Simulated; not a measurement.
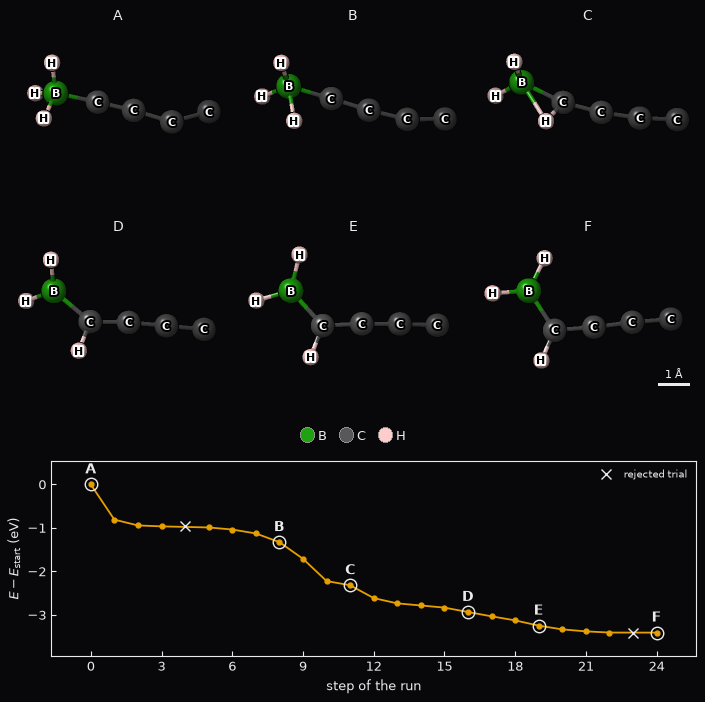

Frames of a relaxation of C₄H₃B, marked on the history of the run. Style: ball-and-stick. Shown from a free direction.



These are results of an electronic-structure code, RKS PBE-D4/def2-SVP, not measurements. Set-up: force threshold 0.03 eV/Å; at most 250 steps.

Describe the path.

The atom that moves furthest after the best rigid fit is an H atom (1.48 Å). By element the largest moves are H 1.48 Å, C 0.73 Å, B 0.48 Å. Near-neighbour distances that change, for instance: B–H 1.150 → 2.340 Å, C–H 2.095 → 1.105 Å, C–C 1.426 → 1.302 Å, B–C 1.433 → 1.548 Å. New bonds form, among them: C–H (2.09 → 1.11 Å). Bonds break, among them: B–H (1.15 → 2.34 Å). Bond angles that change, for instance: B–C–C 178.7° → 117.3°, C–C–C 144.2° → 177.7°, H–B–H 109.8° → 121.9°. The energy falls by 3.406 eV in 22 accepted moves (24 points after the start). The largest force component goes from 3.7 to 0.015 eV/Å. The line search rejected the trial steps at points 4, 23 of the run, counted from 0. The run took 33 s on 2 threads of Arm Neoverse V1 (shared host). From step 0 to 8: an H atom moves most (0.52 Å), energy −1.326 eV. From step 8 to 11: an H atom moves most (0.59 Å), energy −0.992 eV. From step 11 to 16: an H atom moves most (0.65 Å), energy −0.614 eV. From step 16 to 19: an H atom moves most (0.58 Å), energy −0.314 eV. From step 19 to 24: H atoms move most (0.58 Å), energy −0.160 eV.
